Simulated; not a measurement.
# PdSeO: single-point calculation

PdSeO (slab, 3 atoms in the cell), computed with DFT, PBE, plane waves, PAW, no spin polarisation.

The geometry comes from this level: r2SCAN (a point of a series of strains). It belongs to a series of runs on one base structure; here: uniaxial_y strain +1.0%. Figures and captions count atoms from 1; the log counts them from 0 in places.

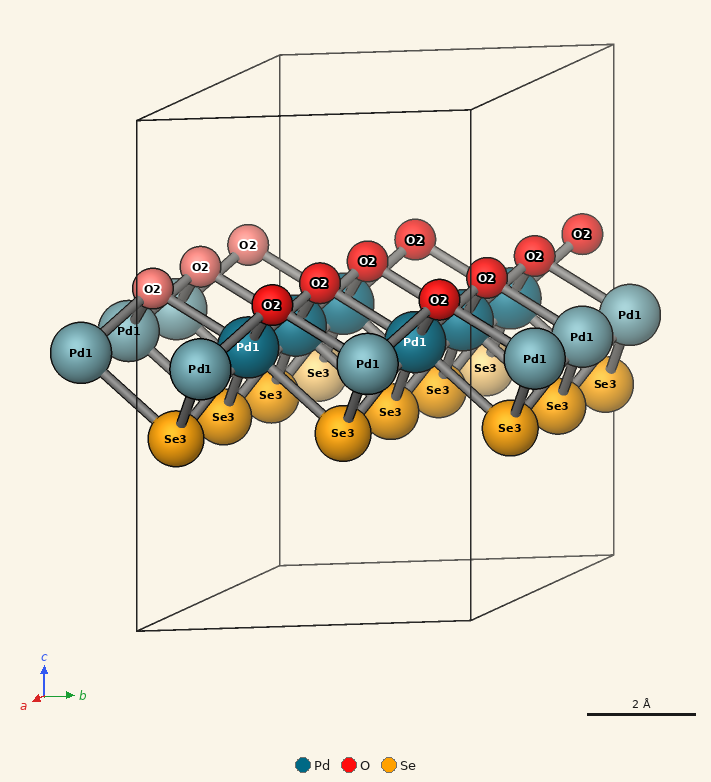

*The structure (ball-and-stick view of the 3 × 2 repeat of the cell, with the vacuum cut short, seen slightly off an axis; neighbours outside the cell are drawn fainter; atoms are numbered from 1 in the order of the input).*

Near neighbours in the crystal (not all of them lie inside the picture): Pd has 3 O at 2.11 Å and 3 Se at 2.40 Å; O has 3 Pd at 2.11 Å; Se has 3 Pd at 2.40 Å.

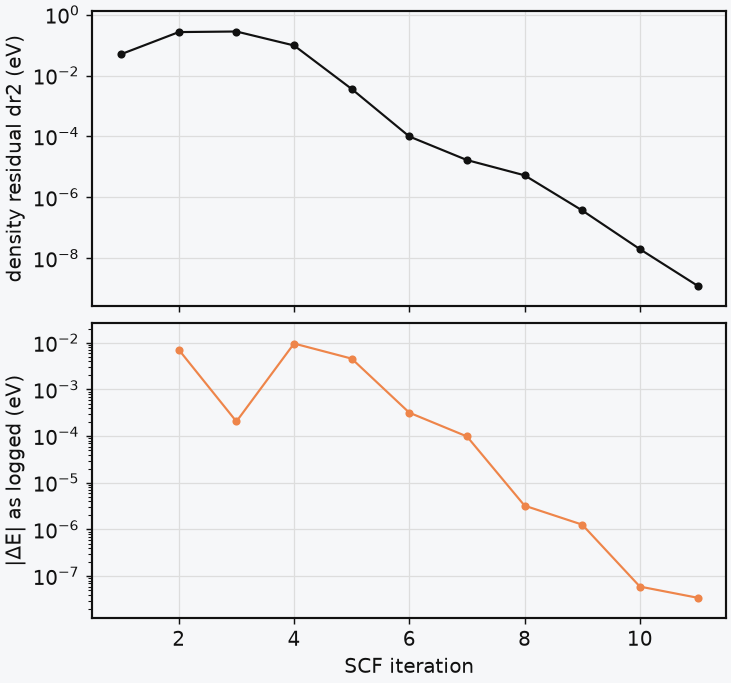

*Convergence of the self-consistent field: density residual dr2 and size of the energy change against the SCF iteration.*

The residual comes down, with one marked jump up, by a factor of about 5, at step 2.

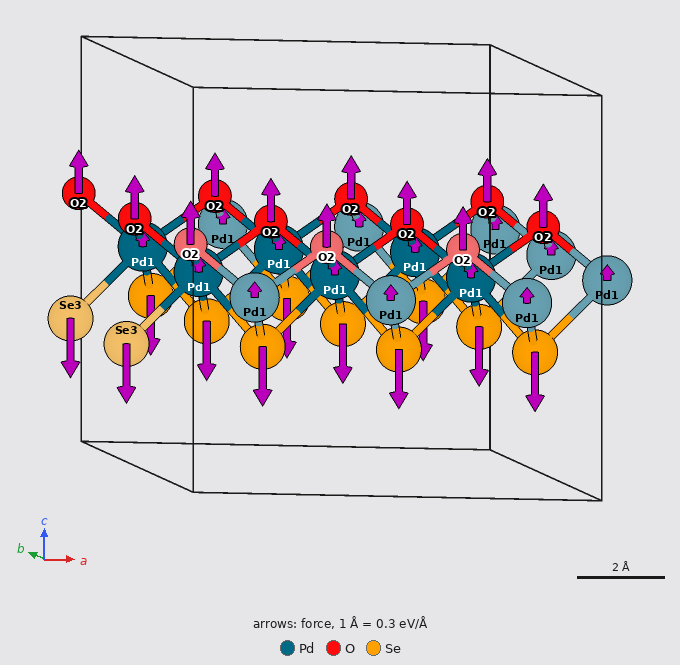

*Forces on the atoms as pink arrows (ball-and-stick view of the 3 × 2 repeat of the cell, with the vacuum cut short, seen slightly off an axis; neighbours outside the cell are drawn fainter; atoms are numbered from 1 in the order of the input).*

The largest act on Se3 (0.43 eV/Å); O2 (0.31 eV/Å). The geometry is not a stationary point of this energy.

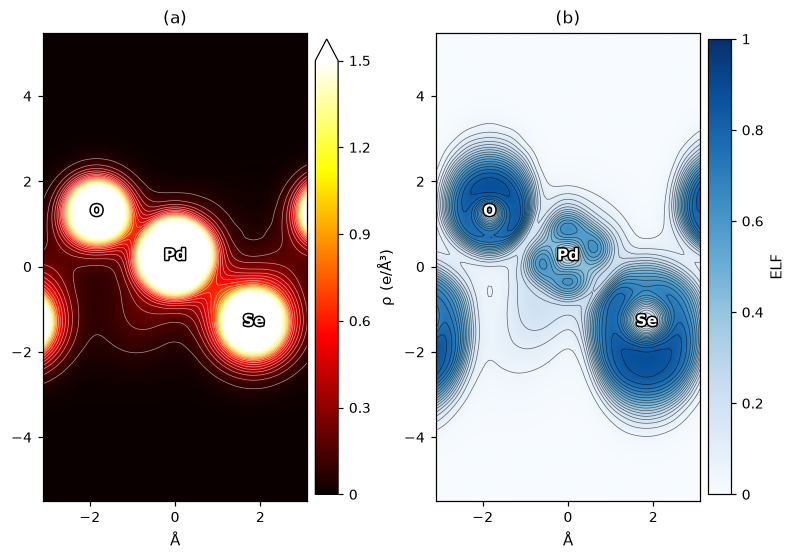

*(a) valence pseudo-density; (b) ELF on the (110) plane of the calculation cell, a cut from vacuum to vacuum.*

Pd–O (2.11 Å): ρ is about 0.65 e/Å³ halfway; the ELF is about 0.20 at the midpoint. Pd–Se (2.40 Å): ρ is about 0.62 e/Å³ halfway; the ELF is about 0.45 at the midpoint. The density dies away to nearly zero in the vacuum. The strong features right at Pd lie inside the PAW spheres (semicore, d or f shells) and say nothing about bonding. The plotted fields are those of the smooth pseudo-waves, so they aren't physical inside the PAW spheres.

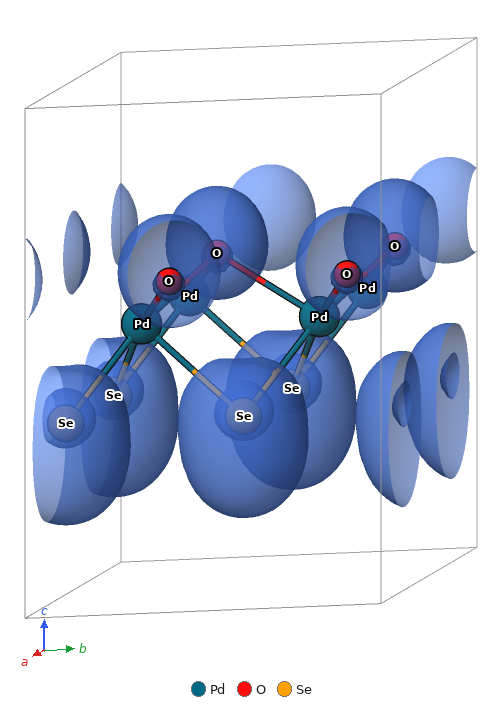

*Isosurface of the electron localisation function at 0.6 (blue), seen slightly off an axis. Only the valence region is drawn (cores and ρ < 0.01 e/Å³ removed). Sticks mark near contacts.*

Counts are for one cell; the picture repeats the cell along the surface.  Values along some short contacts: Pd–O (2.11 Å): the ELF is about 0.20 at the midpoint. Pd–Se (2.40 Å): the ELF is about 0.45 at the midpoint.

These pictures come from the run below.

Input file
```yaml
crystal:
  lattice:
    - [3.1712613312, 0.0, 0.0]
    - [-1.5856306656, 2.7738568036, 0.0]
    - [0.0, 0.0, 29.7664869208]
  atoms:
    - { symbol: Pd, position: [0.2224597933, 0.4449195865, 0.3080534894] }
    - { symbol: O, position: [0.8901064136, 0.7802128272, 0.3428231101] }
    - { symbol: Se, position: [0.5541004598, 0.1082009195, 0.256183749] }
  periodic: [true, true, false]
kpoints:
  mp_grid: { grid: [12, 12, 1] }
  band_path:
    path:
      - [0.0, 0.0, 0.0]
      - [0.5, 0.0, 0.0]
      - [0.3333333333, 0.3333333333, 0.0]
      - [0.2, 0.0, 0.0]
      - [0.260417, -0.130208, 0.0]
    npoints: 1
hamiltonian:
  xc: pbe
scf:
  occupations: { method: fermi_dirac, width: 0.02 }
  n_extra_bands: 4
output:
  forces: true
  stress: true
  eigenvalues: true
  write_density: true
  write_potential: true
  elf: true
  volumetric_format: npy
```

Launch command:
```bash
dft run input.yaml --threads 4 --pin off --max-ram 5529MiB --backend cpu --events-out ev --progress --plain --runs-dir out
```

Log
```
scf.n_extra_bands = 4 over 20 filled bands (N_el = 40.0): the run solves 24 bands
Engine: dft, x86_64-unknown-linux-gnu
Pseudopotentials: kind: paw
Pseudopotential: Pd, paw, valence charge 18, recommended cutoff 420 eV (normal), Pd.paw
Pseudopotential: O, paw, valence charge 6, recommended cutoff 420 eV (normal), O.paw
Pseudopotential: Se, paw, valence charge 16, recommended cutoff 420 eV (normal), Se.paw
Functional definition: PBE
  parameter kappa = 0.804
  parameter beta = 0.06672455060314922
  exchange = pbe_x(kappa = kappa, mu = beta*pi^2/3)
  correlation = pbe_c(beta = beta)
Crystal: 3 atoms, lattice volume = 261.845 Å³
Basis set: ecut = 420 eV, 5151 PW (Γ), exchange–correlation on 48×48×400 points (8 copies of the dense FFT grid, shifted against one another)
Bands: 24, of which v1, the nominal top of the filled ones, is band 20 counted from 1 (19 counted from 0)
Symmetry: 2 space group operations
Space group: Cm (ITA 8), of the structure as read, at distance tolerance 6.4e-5 Å
k-points: 43 of 144 (time reversal used)
Non-local potential: Pd, projectors of the file, l = 0: 2, l = 1: 2, l = 2: 2, l = 3: 1
Non-local potential: O, projectors of the file, l = 0: 2, l = 1: 2, l = 2: 1
Non-local potential: Se, projectors of the file, l = 0: 2, l = 1: 2, l = 2: 3, l = 3: 1
PAW form: soft (Blöchl's): semilocal exchange-correlation on the pseudo side does not see the compensation charge
PAW one-centre angular grid: Pd, 590 points (default); XC on 64 Gauss nodes
PAW one-centre angular grid: O, 110 points (default); XC on 64 Gauss nodes
PAW one-centre angular grid: Se, 590 points (default); XC on 64 Gauss nodes
Initial density: superposition of atomic densities (neutral atoms: chi_scale 0, normalization atom), corrected by the library's trained network
Initial wavefunctions: pseudopotential atomic-orbital guess
Functional: x = pbe(κ = 0.804, μ = 0.2195149727645171), c = pbe(β = 0.06672455060314922)
SCF iter   1: F=—  HF=-13007.022463 eV  |F-HF|=—  |Δ(HF+E_count)|=         —  Δρ=4.85e-3  dr2=5.03e-2  ethr=1.77e-3  ⟨swp⟩=17.2  Hψ=8918  notcnv=0
preconditioner: auto → Resta (q_TF=auto, 1.995 Å⁻¹)  ε∞=2.3  [insulator: Δε(μ)=0.275 eV  Ē_g=9.593 eV  σ=0.020 eV  W_gap=1.00  n_scr=18 (ndim 8)  ℏωp=10.8 eV  f_vac=0.801  D(μ)=0.01/eV (n_scr^D=0)  ε∞_Penn≈2.3  vacuum switching on, ρ_ref=6.7e-3 e/Å³]
SCF iter   2: F=—  HF=-13007.029575 eV  |F-HF|=—  |Δ(HF+E_count)|=   7.11e-3  Δρ=5.02e-3  dr2=2.67e-1  ethr=1.26e-4  ⟨swp⟩=4.6  Hψ=2654  notcnv=0
SCF iter   3: F=—  HF=-13007.029781 eV  |F-HF|=—  |Δ(HF+E_count)|=   2.06e-4  Δρ=5.03e-3  dr2=2.79e-1  ethr=1.26e-4  ⟨swp⟩=4.0  Hψ=1956  notcnv=0
SCF iter   4: F=—  HF=-13007.020128 eV  |F-HF|=—  |Δ(HF+E_count)|=   9.65e-3  Δρ=2.78e-3  dr2=9.70e-2  ethr=1.26e-4  ⟨swp⟩=2.1  Hψ=1613  notcnv=0
SCF iter   5: F=—  HF=-13007.015545 eV  |F-HF|=—  |Δ(HF+E_count)|=   4.58e-3  Δρ=5.91e-4  dr2=3.62e-3  ethr=1.26e-4  ⟨swp⟩=3.3  Hψ=1459  notcnv=0
SCF iter   6: F=—  HF=-13007.015863 eV  |F-HF|=—  |Δ(HF+E_count)|=   3.18e-4  Δρ=1.52e-4  dr2=9.98e-5  ethr=9.06e-6  ⟨swp⟩=3.8  Hψ=1896  notcnv=0
SCF iter   7: F=—  HF=-13007.015765 eV  |F-HF|=—  |Δ(HF+E_count)|=   9.85e-5  Δρ=7.81e-5  dr2=1.68e-5  ethr=2.50e-7  ⟨swp⟩=3.5  Hψ=2380  notcnv=0
SCF iter   8: F=—  HF=-13007.015762 eV  |F-HF|=—  |Δ(HF+E_count)|=   3.24e-6  Δρ=3.73e-5  dr2=5.30e-6  ethr=4.20e-8  ⟨swp⟩=3.0  Hψ=2120  notcnv=0
SCF iter   9: F=—  HF=-13007.015760 eV  |F-HF|=—  |Δ(HF+E_count)|=   1.27e-6  Δρ=1.29e-5  dr2=3.72e-7  ethr=1.33e-8  ⟨swp⟩=2.6  Hψ=1903  notcnv=0
iter 10 met the thresholds in force, and the SCF goes on: an eigenvalue changes by 14.63 meV, over its tolerance of 10.00 meV (output.eigenvalues, Limitations)
SCF iter  10: F=-13007.015760 eV  HF=-13007.015760 eV  |F-HF|=1.83e-8  |Δ(HF+E_count)|=   5.98e-8  Δρ=2.00e-6  dr2=2.00e-8  ethr=2.50e-10  ⟨swp⟩=19.7  Hψ=10995  notcnv=0
SCF iter  11: F=-13007.015760 eV  HF=-13007.015760 eV  |F-HF|=1.82e-12  |Δ(HF+E_count)|=   3.45e-8  Δρ=6.36e-7  dr2=1.26e-9  ethr=5.01e-11  ⟨swp⟩=12.4  Hψ=8596  notcnv=0
SCF 1 converged in 11 iterations: F = -13007.015760 eV  dr2 = 1.26e-9
  greatest PAW one-centre occupation: 1.000 electrons in one spin orbital (limit 2), on the Se atom at site 2 (counted from 0), in its partial waves of l = 2
NSCF: frozen V_eff on 5 k-points
SCF converged after 11 iterations
an eigenvalue changed by more than its tolerance at an iteration that met the thresholds in force, so the SCF went on 1 time: the last check found none over its tolerance
Free energy (F): -13007.015760 eV
Harris-Foulkes:  -13007.015760 eV  (|F-HF|=1.82e-12)
Internal energy: -13007.015717 eV  (E = F + TS)
E sigma→0 (E₀):  -13007.015739 eV
Entropy (-TS):   -0.000043 eV (-0.014 meV/atom)
Fermi energy:    -6.181277 eV
--- Per-component energies (eV) ---
  E_band       = -1328.865727
  E_kinetic    = 803.302527
  E_local      = -107114.569967  (includes V_loc(G=0)·N_el)
  E_nonlocal   = -330.551215
  E_hartree    = 52929.598573
  E_xc         = -346.106724
  E_vxc        = -403.222387  (∫ρ·V_xc dr)
  E_paw        = -5817.469068  (= ΣΔE_a)
  E_vpaw       = -143.022455  (= ΣTr[D̂ρ^β])
  E_aug_tail   = 0.001887  (compensation charges beyond the density's cutoff)
  E_ewald      = 46868.778270
  E_smearing   = -0.000043  (= −TS)
  E_closure    = -0.000000  (closes the sum)
  Σ components = -13007.015760   (vs F -13007.015760, Δ=0.00e0)
--- Forces (eV/Å), atoms counted from 1 ---
  atom   1  Pd     0.00000000     0.00066447     0.11507906
  atom   2  O      0.00000000     0.00283090     0.31128450
  atom   3  Se     0.00000000    -0.00349571    -0.42633779
  max |Σ_I F_I| component: 2.58e-5 eV/Å
--- 2D stress c σ (N/m, compression-positive) ---
        6.612614       0.000000       0.000000
        0.000000       6.232177       0.000000
        0.000000       0.000000       0.000000
  P = ½ c Tr σ = 6.4224 N/m
--- Band table (eV; the first three rows and the last of 43) ---
  k-point 0: bands = ["-91.6077", "-57.3333", "-57.2791", "-57.2703", "-54.3526", "-54.3522", "-54.3209", "-54.3206", "-54.3115", "-23.7099", "-20.9219", "-12.1336", "-11.6893", "-11.6399", "-9.3982", "-9.3498", "-9.1211", "-6.8701", "-6.5156", "-6.4532", "-3.4445 (-3.4445°)", "-3.4070 (-3.4070°)", "-2.1964", "-1.1036"]
  k-point 1: bands = ["-91.6074", "-57.3328", "-57.2834", "-57.2713", "-54.3525", "-54.3519", "-54.3209", "-54.3206", "-54.3113", "-23.6765", "-20.8547", "-12.1553", "-11.6099", "-11.5850", "-9.5187", "-9.4111", "-9.0319", "-7.1438", "-6.4294", "-6.4290", "-3.9702", "-3.5222", "-2.0358", "-0.9518"]
  k-point 2: bands = ["-91.6066", "-57.3317", "-57.2950", "-57.2743", "-54.3524", "-54.3509", "-54.3209", "-54.3204", "-54.3106", "-23.5896", "-20.6525", "-12.1804", "-11.4465", "-11.3912", "-9.9236", "-9.5292", "-8.9080", "-7.5185", "-6.4299", "-6.3801", "-4.9624", "-3.7749", "-1.6004", "-0.5196"]
  k-point 42: bands = ["-91.6030", "-57.3268", "-57.3256", "-57.3066", "-54.3508", "-54.3479", "-54.3207", "-54.3204", "-54.3077", "-23.2954", "-19.3699", "-12.4128", "-11.3630", "-11.1322", "-10.7349", "-9.9521", "-8.6686", "-8.1256", "-7.9873", "-6.7925", "-5.7749", "-4.3252", "0.6185", "1.8402"]
  ° read free of the cell's end (the report's vacuum.weakly_bound_levels)
```

Results in brief

| quantity | value |
| --- | --- |
| outcome | converged |
| electrons treated | 40 |
| free energy | −13007.0158 eV |
| Fermi energy | −6.181 eV |
| band gap | 0.22 eV |
| largest force (length of the vector) | 0.426 eV/Å |
| hardware | 4 threads of AMD EPYC (Zen 5), 32 GiB of memory available, shared host |
| wall time | 3.7 s (CPU time 14 s) |
| peak memory | 0.71 GiB |
